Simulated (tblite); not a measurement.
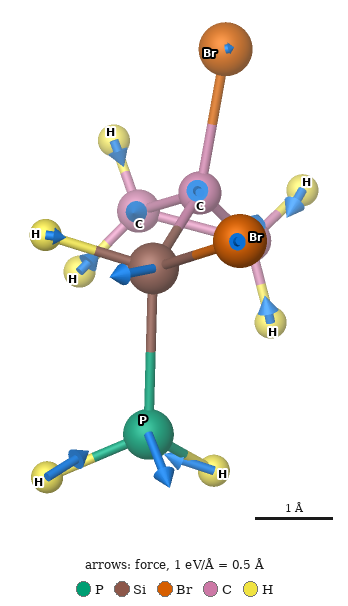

Starting geometry of C₃H₇Br₂PSi with the computed forces as blue arrows. Style: ball-and-stick. Shown from a free direction.

All numbers below come from tblite, GFN2-xTB geometry optimisation, gas phase. 

Is this structure relaxed? If not, where do the atoms go?

Answer. It isn't relaxed: the largest force vector, on the P atom, is 1.78 eV/Å. The final displacements follow the starting forces only in part (cosine between the two patterns 0.30). The atom that moves furthest after the best rigid fit is an H atom (2.45 Å). By element the largest moves are H 2.45 Å, Br 0.90 Å, P 0.59 Å, C 0.37 Å, Si 0.15 Å. Some distances before and after: H–P 1.437 → 1.382 Å, C–Si 1.837 → 1.889 Å, P–Si 2.189 → 2.236 Å, C–C 1.533 → 1.498 Å. Among the angles between lasting bonds that change: H–P–H 115.1° → 92.8°, Si–P–H 114.8° → 94.7°, Si–P–H 114.2° → 94.5°. Among other motions, torsion angles change about C–Si by about 40°. Over 149 geometry steps the energy falls by 114.6 kJ/mol.

Time and hardware: the GFN2-xTB geometry optimisation behind this (14 atoms in its input) took 2.8 s of wall time on one thread of Arm Neoverse N1, with a peak memory of 0.18 GiB. The host was shared with other jobs, which can slow a run.
